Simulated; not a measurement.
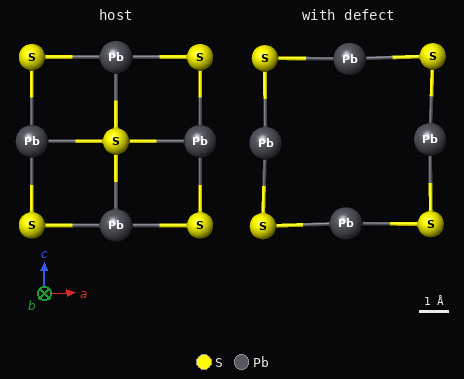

Left: perfect PbS. Right: the same region with one point defect, after relaxing the atoms in a supercell of 64 sites. Style: ball-and-stick. Shown: the atoms within 5.4 Å of one point, in a slice 4.2 Å thick across the line of sight, along the b axis.

Level of theory: DFT, PBEsol, PAW, plane waves. Set-up: plane-wave cutoff 420 eV; k-point mesh 1 × 1 × 1; mesh shifted by (0.25, 0.25, 0.25); collinear spin. Fermi-Dirac smearing of 0.01 eV. The axes drawn are those of the host's conventional cell.

### What kind of defect was made?

A sulfur atom is taken out (a vacancy).

The charge state of the cell is 0.

### What does the relaxation do around it?

Around the empty S site the host had 6 Pb at 2.95 Å; after relaxation the nearest atoms are 6 Pb at 2.88 to 2.89 Å. Of the host's atoms, a lead atom moves furthest from its site, by 0.11 Å. The cell ends without a net magnetic moment.

Cost: the PBEsol relaxation behind this (63 atoms in its input) needed 20 s of wall time on one NVIDIA H100 GPU, with 4 threads of AMD EPYC 7R13. The machine was shared, and the program was a development build.
